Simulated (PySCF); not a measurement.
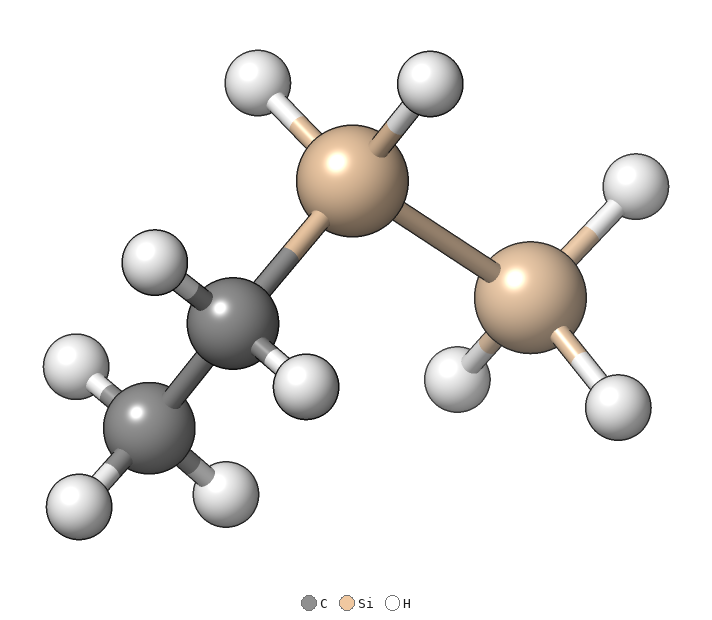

A ball-and-stick model of a molecule. Every bond is drawn as one stick, whatever its order.

The geometry was computed by an optimisation with PBE0-D3(BJ)/def2-SVP. No frequency run is at hand to confirm it as a minimum.

Describe the molecule.

It has 14 atoms: 2 carbon, 10 hydrogen and 2 silicon (C₂H₁₀Si₂). SMILES: `CC[SiH2][SiH3]`. It has no ring. Among its groups: Si–H bond. This geometry has C1 symmetry. Coordination: 2 C tetrahedral; 2 Si tetrahedral.

The PBE0-D3(BJ)/def2-SVP geometry optimisation behind this (14 atoms in its input) took 43 s on one thread of Arm Neoverse V2, with a peak memory of 0.48 GiB. The host was shared, so the time is rough.
